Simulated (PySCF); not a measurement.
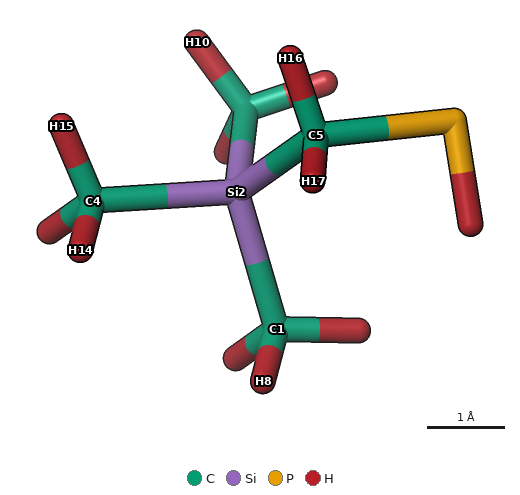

**Figure 1.** The structure (stick view, seen at a tilt; atoms are numbered from 1 in the order of the input).

Excited-state calculation, with input and output: C₄H₁₂PSi (charge −1)

C₄H₁₂PSi, charge −1, SMILES C[Si](C)(C)C[PH-], computed with TDA HCTH407/pcseg-1, vertical, gas phase, core orbitals frozen in the response (PySCF 2.14.0).

The geometry comes from this level: GFN2-xTB. It belongs to a series of runs on one base structure; here: HCTH407/pcseg-1; 3 states, TDA; guess huckel.

**Input file**
```
{"job": {"kind": "uv", "xc": "HCTH407", "basis": "pcseg-1", "nstates": 3, "ntriplets": 0, "tda": true, "scf": {"guess": "huckel"}}, "charge": -1, "multiplicity": 1}
C      0.579567     1.069721    -1.379662
Si    -0.144896    -0.089201    -0.035584
C     -1.165377     0.966749     1.189469
C     -1.391816    -1.223741    -0.969490
C      1.193350    -1.076930     0.869972
P      2.321460     0.064876     1.851571
H     -0.181308     1.703610    -1.830240
H      1.058301     0.505365    -2.176131
H      1.331667     1.710487    -0.931771
H     -1.917115     0.374447     1.705113
H     -0.484233     1.364571     1.934749
H     -1.669153     1.800221     0.705489
H     -2.157941    -0.629926    -1.459171
H     -0.899476    -1.818100    -1.733077
H     -1.890590    -1.909883    -0.292066
H      0.746088    -1.745523     1.609119
H      1.798955    -1.689796     0.198614
H      2.863756     0.629371     0.731439
```

The first line tells a small driver script what to run in PySCF; the rest is the geometry in Å.

Run as:
```bash
OMP_NUM_THREADS=1 python <driver script> task.json out
```

**The program's output**
```
final grid: 133152 points
cycle   1  E = -782.8220718310  dE =  5.404e+00  |g| = 4.271e+00  |ddm| = 1.053e+01
cycle   2  E = -706.7702493916  dE =  7.605e+01  |g| = 9.844e+00  |ddm| = 5.007e+01
cycle   3  E = -777.4577768612  dE = -7.069e+01  |g| = 4.033e+00  |ddm| = 5.952e+01
cycle   4  E = -753.1408961859  dE =  2.432e+01  |g| = 8.919e+00  |ddm| = 4.044e+01
cycle   5  E = -775.3220975993  dE = -2.218e+01  |g| = 5.027e+00  |ddm| = 1.306e+01
cycle   6  E = -786.7339578238  dE = -1.141e+01  |g| = 2.663e+00  |ddm| = 1.169e+01
cycle   7  E = -789.7125804602  dE = -2.979e+00  |g| = 1.472e+00  |ddm| = 5.601e+00
cycle   8  E = -790.4388047383  dE = -7.262e-01  |g| = 5.069e-01  |ddm| = 2.529e+00
cycle   9  E = -790.5245963002  dE = -8.579e-02  |g| = 2.306e-01  |ddm| = 9.468e-01
cycle  10  E = -790.5436530716  dE = -1.906e-02  |g| = 9.394e-02  |ddm| = 6.691e-01
cycle  11  E = -790.5456641288  dE = -2.011e-03  |g| = 4.105e-02  |ddm| = 1.671e-01
cycle  12  E = -790.5461430194  dE = -4.789e-04  |g| = 1.473e-02  |ddm| = 1.137e-01
cycle  13  E = -790.5462058810  dE = -6.286e-05  |g| = 3.613e-03  |ddm| = 3.124e-02
cycle  14  E = -790.5462097155  dE = -3.835e-06  |g| = 7.590e-04  |ddm| = 5.790e-03
cycle  15  E = -790.5462098673  dE = -1.518e-07  |g| = 2.819e-04  |ddm| = 1.469e-03
cycle  16  E = -790.5462098903  dE = -2.298e-08  |g| = 6.178e-05  |ddm| = 5.922e-04
cycle  17  E = -790.5462098916  dE = -1.270e-09  |g| = 1.639e-05  |ddm| = 1.533e-04
cycle  18  E = -790.5462098916  dE = -6.708e-11  |g| = 6.446e-06  |ddm| = 3.886e-05
converged SCF energy = -790.5462098916

Static polarisability (au): isotropic 107.872, principal 93.792 95.944 133.879

Singlet excitations
state   eV       nm        f      main configurations
  1   1.6048    772.6   0.00454   H->L 1.00
  2   2.7000    459.2   0.00813   H->L+1 0.97
  3   2.7899    444.4   0.01192   H->L+2 0.95
```

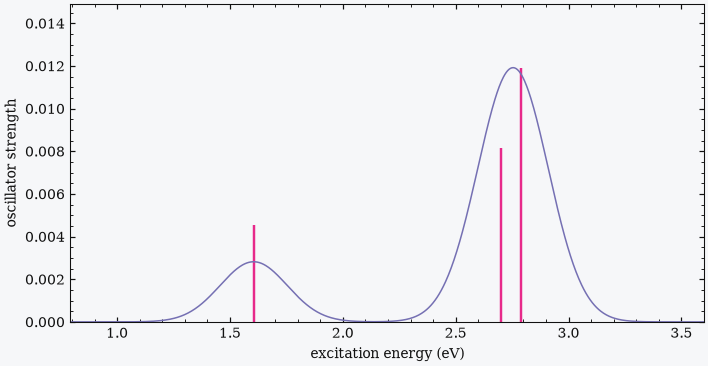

**Figure 2.** Computed excitations as sticks (degenerate states added up, dark ones marked on the axis), with a Gaussian envelope of 0.35 eV full width at half maximum, scaled to the tallest. Of the 3 states the lowest lies at 1.60 eV (f = 0.005); the strongest line is at 2.79 eV, or 444 nm (f = 0.012).

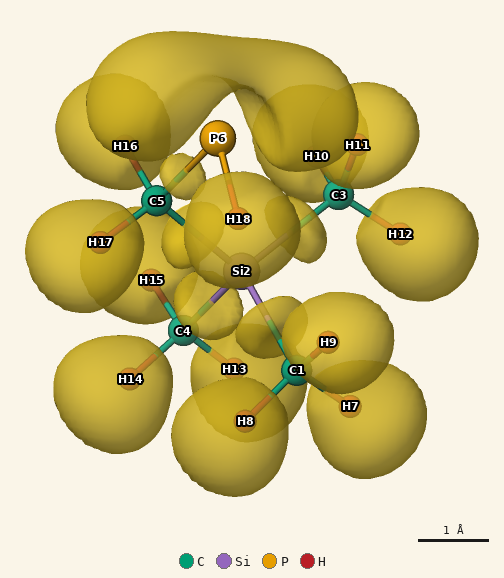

**Figure 3.** Isosurface of the electron localisation function at 0.85 (yellow), seen at an oblique angle. Core shells and regions of very low density are left out. Profiles from the grid: C–P (1.88 Å): the ELF peaks at about 0.90 between the atoms (a shared electron pair).

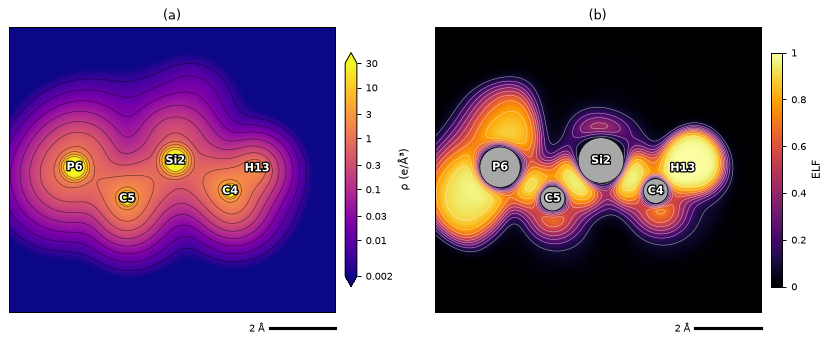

**Figure 4.** (a) electron density; (b) electron localisation function on the plane of atoms Si2, C5 and P6. Grey discs, where drawn, cover atomic cores.

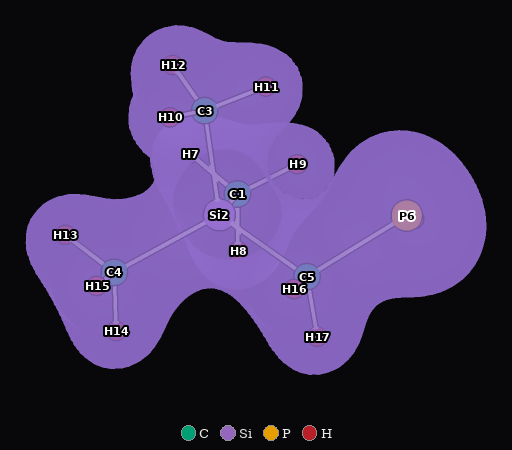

**Figure 5.** Isosurface of the total electron density at 0.2 e/Å³ (purple), seen from the side. At this value the surface is in one piece. On the grid the lowest density along these lines, outside the cores, is 0.89 e/Å³ (C–P, 1.88 Å), 0.81 e/Å³ (C–Si, 1.89 Å), 1.9 e/Å³ (C–H, 1.08 Å) and 1.1 e/Å³ (P–H, 1.37 Å).

**Key numbers**

| quantity | value |
| --- | --- |
| outcome | converged |
| total energy | −790.546210 hartree |
| HOMO | 1.91 eV |
| LUMO | 3.47 eV |
| mean polarisability | 107.87 a.u. |
| lowest excitation | 1.60 eV |
| hardware | 1 CPU thread, shared host |
| wall time | 45 s |
| peak memory | 0.54 GiB |

Settings chosen away from the usual ones: HCTH407/pcseg-1; 3 states, TDA; guess huckel. The basis has no diffuse functions, and an anion's excited states can lie above the energy that detaches an electron; such roots aren't bound states. The highest filled orbital lies above zero: either the extra electron isn't bound at this level, or the self-interaction error of the functional lifts the level.

Hardware: one thread of Intel Xeon Platinum 8488C. The machine was shared with other jobs.
